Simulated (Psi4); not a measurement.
**Single-point calculation, with input and output: P2H4**

The run: single-point calculation of P2H4. Method and program: HF/3-21G, RHF (Psi4 1.11).

The geometry comes from this level: GFN2-xTB.

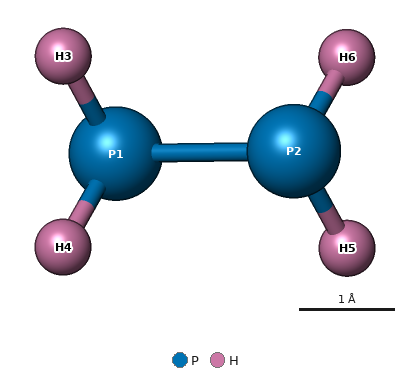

Figure 1. The input geometry (ball-and-stick view, seen on its broad side; atoms are numbered from 1 in the order of the input). Bond lengths as drawn: H–P 1.40 Å and P–P 2.15 Å.

The input (h4p2.py)
```python
import psi4

psi4.set_memory('1600 MB')
psi4.set_num_threads(1)
psi4.core.set_output_file('h4p2.out', False)

with open('h4p2.xyz') as f:
    atoms = ''.join(f.readlines()[2:])
mol = psi4.geometry('0 1\n' + atoms + 'symmetry c1')

psi4.set_options({
    'basis': '3-21G',
    'puream': True,
    'e_convergence': 1e-09,
    'd_convergence': 1e-08,
    'scf_type': 'pk',
})

e_tot, wfn = psi4.energy("scf", return_wfn=True)
psi4.oeprop(wfn, "DIPOLE", "MAYER_INDICES", "LOWDIN_CHARGES")
print(f'total energy {e_tot:.8f} hartree = {e_tot * 27.211386:.5f} eV')
```

File h4p2.xyz
```
6
H4P2
P     -0.283120    -0.174900    -1.025310
P      0.283570     0.173040     1.022920
H     -1.638040     0.064280    -0.786220
H     -0.441740    -1.549570    -0.845880
H      1.639250    -0.062150     0.789640
H      0.440080     1.549300     0.844850
```

Hardware: 1 thread of Intel Xeon @ 2.50GHz (Skylake/Cascade Lake), 192 GiB of memory available, shared host.

Launch command:
```bash
python h4p2.py
```

Output
```
=> Loading Basis Set <=

    Name: 3-21G
    Role: ORBITAL
    Keyword: BASIS

         ---------------------------------------------------------
                                   SCF
                              RHF Reference
                        1 Threads,   1525 MiB Core
         ---------------------------------------------------------

  ==> Geometry <==

    Molecular point group: c1
    Full point group: C1

    Geometry (in Angstrom), charge = 0, multiplicity = 1:

       Center              X                  Y                   Z               Mass
    ------------   -----------------  -----------------  -----------------  -----------------
         P           -0.283324378781    -0.174055234373    -1.024224521586    30.973761998420
         P            0.283365621219     0.173884765627     1.024005478414    30.973761998420
         H           -1.638244378781     0.065124765627    -0.785134521586     1.007825032230
         H           -0.441944378781    -1.548725234373    -0.844794521586     1.007825032230
         H            1.639045621219    -0.061305234373     0.790725478414     1.007825032230
         H            0.439875621219     1.550144765627     0.845935478414     1.007825032230

  Running in c1 symmetry.

  Rotational constants: A =      2.23565  B =      0.20788  C =      0.20635 [cm^-1]
  Rotational constants: A =  67023.20662  B =   6232.11898  C =   6186.35603 [MHz]
  Nuclear repulsion =   91.209731348264143

  Charge       = 0
  Multiplicity = 1
  Electrons    = 34
  Nalpha       = 17
  Nbeta        = 17

  ==> Algorithm <==

  SCF Algorithm Type is PK.
  DIIS enabled.
  MOM disabled.
  Fractional occupation disabled.
  Guess Type is SAD.
  Energy threshold   = 1.00e-09
  Density threshold  = 1.00e-08
  Integral threshold = 1.00e-12

  ==> Primary Basis <==

  Basis Set: 3-21G
    Blend: 3-21G
    Number of shells: 22
    Number of basis functions: 34
    Number of Cartesian functions: 34
    Spherical Harmonics?: true
    Max angular momentum: 1

  ==> Integral Setup <==

  Using in-core PK algorithm.
   Calculation information:
      Number of atoms:                   6
      Number of AO shells:              22
      Number of primitives:             42
      Number of atomic orbitals:        34
      Number of basis functions:        34

      Integral cutoff                 1.00e-12
      Number of threads:                 1

  Performing in-core PK
  Using 354620 doubles for integral storage.
  We computed 30330 shell quartets total.
  Whereas there are 32131 unique shell quartets.

  ==> DiskJK: Disk-Based J/K Matrices <==

    J tasked:                  Yes
    K tasked:                  Yes
    wK tasked:                  No
    Memory [MiB]:             1144
    Schwarz Cutoff:          1E-12

  Minimum eigenvalue in the overlap matrix is 1.0256328298E-02.
  Reciprocal condition number of the overlap matrix is 2.6855274692E-03.
    Using symmetric orthogonalization.

  ==> Pre-Iterations <==

  SCF Guess: Superposition of Atomic Densities via on-the-fly atomic UHF (no occupation information).

   -------------------------
    Irrep   Nso     Nmo
   -------------------------
     A         34      34
   -------------------------
    Total      34      34
   -------------------------

  ==> Iterations <==

                        Total Energy        Delta E     RMS |[F,P]|

   @RHF iter SAD:  -679.98426890472808   -6.79984e+02   0.00000e+00
   @RHF iter   1:  -680.23037186658598   -2.46103e-01   5.08276e-03 ADIIS/DIIS
   @RHF iter   2:  -680.26013608290975   -2.97642e-02   1.06733e-03 ADIIS/DIIS
   @RHF iter   3:  -680.26157948003265   -1.44340e-03   2.69207e-04 ADIIS/DIIS
   @RHF iter   4:  -680.26170068108581   -1.21201e-04   5.85656e-05 DIIS
   @RHF iter   5:  -680.26170657691330   -5.89583e-06   6.84460e-06 DIIS
   @RHF iter   6:  -680.26170667834606   -1.01433e-07   1.05312e-06 DIIS
   @RHF iter   7:  -680.26170668095153   -2.60547e-09   1.64880e-07 DIIS
   @RHF iter   8:  -680.26170668101872   -6.71889e-11   1.80490e-08 DIIS
   @RHF iter   9:  -680.26170668101895   -2.27374e-13   3.92161e-09 DIIS
  Energy and wave function converged.

  ==> Post-Iterations <==

    Orbital Energies [Eh]
    ---------------------

    Doubly Occupied:

       1A    -79.391563     2A    -79.391453     3A     -7.469833
       4A     -7.469058     5A     -5.353364     6A     -5.352862
       7A     -5.352613     8A     -5.352423     9A     -5.350080
      10A     -5.349939    11A     -0.958452    12A     -0.808930
      13A     -0.572491    14A     -0.506364    15A     -0.472547
      16A     -0.458002    17A     -0.340988

    Virtual:

      18A      0.131960    19A      0.167091    20A      0.179778
      21A      0.206359    22A      0.269262    23A      0.566423
      24A      0.586208    25A      0.614695    26A      0.625666
      27A      0.652030    28A      0.669604    29A      0.810799
      30A      0.910351    31A      1.226452    32A      1.248830
      33A      1.259721    34A      1.296298

    Final Occupation by Irrep:
              A
    DOCC [    17 ]
    NA   [    17 ]
    NB   [    17 ]

  @RHF Final Energy:  -680.26170668101895

   => Energetics <=

    Nuclear Repulsion Energy =             91.2097313482641425
    One-Electron Energy =               -1123.0409471660520921
    Two-Electron Energy =                 351.5695091367690566
    Total Energy =                       -680.2617066810189499

Computation Completed

Properties will be evaluated at   0.000000,   0.000000,   0.000000 [a0]

Properties computed using the SCF density matrix

 Multipole Moments:

 ------------------------------------------------------------------------------------
     Multipole            Electronic (a.u.)      Nuclear  (a.u.)        Total (a.u.)
 ------------------------------------------------------------------------------------

 L = 1.  Multiply by 2.5417464519 to convert [e a0] to [Debye]
 Dipole X            :          0.0019703           -0.0012262            0.0007441
 Dipole Y            :         -0.0056428            0.0050683           -0.0005745
 Dipole Z            :         -0.0071676            0.0065125           -0.0006551
 Magnitude           :                                                    0.0011458

 ------------------------------------------------------------------------------------

	total time  =          1 seconds =       0.02 minutes

Properties will be evaluated at   0.000000,   0.000000,   0.000000 [a0]
OEProp: No title given, name of density matrix used for the following properties is 'SCF density'

 Multipole Moments:

 ------------------------------------------------------------------------------------
     Multipole            Electronic (a.u.)      Nuclear  (a.u.)        Total (a.u.)
 ------------------------------------------------------------------------------------

 L = 1.  Multiply by 2.5417464519 to convert [e a0] to [Debye]
 Dipole X            :          0.0019703           -0.0012262            0.0007441
 Dipole Y            :         -0.0056428            0.0050683           -0.0005745
 Dipole Z            :         -0.0071676            0.0065125           -0.0006551
 Magnitude           :                                                    0.0011458

 ------------------------------------------------------------------------------------
  Lowdin Charges: (a.u.)
   Center  Symbol    Alpha    Beta     Spin     Total
       1     P     7.46508  7.46508  0.00000  0.06983
       2     P     7.46528  7.46528  0.00000  0.06943
       3     H     0.51737  0.51737  0.00000 -0.03473
       4     H     0.51743  0.51743  0.00000 -0.03487
       5     H     0.51745  0.51745  0.00000 -0.03489
       6     H     0.51739  0.51739  0.00000 -0.03477

  Total alpha = 17.00000, Total beta = 17.00000, Total charge = -0.00000

  Mayer Bond Indices:

  Irrep: 1 Size: 6 x 6

                 1                   2                   3                   4                   5

    1     0.00000000000000     0.84365149725493     0.91199556797859     0.91175424222469     0.01090929476062
    2     0.84365149725493     0.00000000000000     0.01071223307528     0.01078879845911     0.91181571213133
    3     0.91199556797859     0.01071223307528     0.00000000000000     0.01086840691466     0.01463659442181
    4     0.91175424222469     0.01078879845911     0.01086840691466     0.00000000000000     0.00031391137819
    5     0.01090929476062     0.91181571213133     0.01463659442181     0.00031391137819     0.00000000000000
    6     0.01083330839574     0.91203996704404     0.00031290980151     0.01463342740221     0.01077737112459

                 6

    1     0.01083330839574
    2     0.91203996704404
    3     0.00031290980151
    4     0.01463342740221
    5     0.01077737112459
    6     0.00000000000000

  Atomic Valences:

 #  #
 Irrep: 1
      1:    2.689143910614583
      2:    2.689008207964695
      3:    0.948525712191847
      4:    0.948358786378849
      5:    0.948452883816540
      6:    0.948596983768083
```

Standard output
```
total energy -680.26170668 hartree = -18510.86388 eV
```

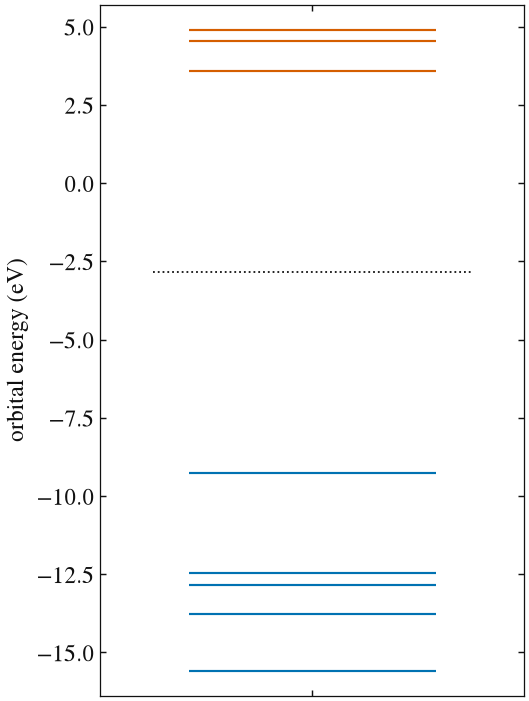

Figure 2. Orbital energies near the frontier; the dotted line parts filled from empty levels, and levels within 0.02 eV of each other stand side by side. Highest filled −9.28 eV, lowest empty 3.59 eV, 12.87 eV apart.

Key numbers

- outcome: converged
- total energy: −680.261707 hartree
- basis functions: 34
- HOMO: −9.28 eV
- LUMO: 3.59 eV
- dipole moment: 0.00 D
- wall time: 3.6 s
- peak memory: 0.18 GiB
